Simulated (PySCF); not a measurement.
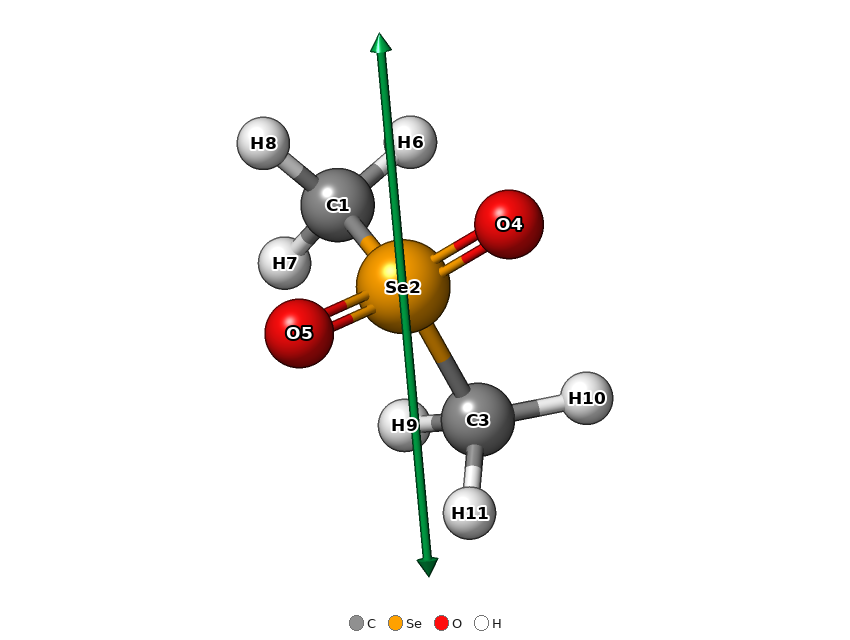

The double arrow shows the direction of the transition dipole to excited singlet state 2 (its length means nothing). Geometry: a distorted geometry made from a computed GFN2-xTB structure, not a minimum. Properties computed with TDDFT CAM-B3LYP/def2-SVPD, vertical, gas phase, core orbitals frozen in the response (PySCF 2.14.0).

Give its energy, strength and character.

6.80 eV (182 nm), oscillator strength 0.048, mainly HOMO−1 → LUMO (weight 0.77); transition dipole 1.36 D.

Run time: the TDDFT CAM-B3LYP/def2-SVPD run behind this (11 atoms in its input) took 34 s of wall time on one thread (processor not recorded).
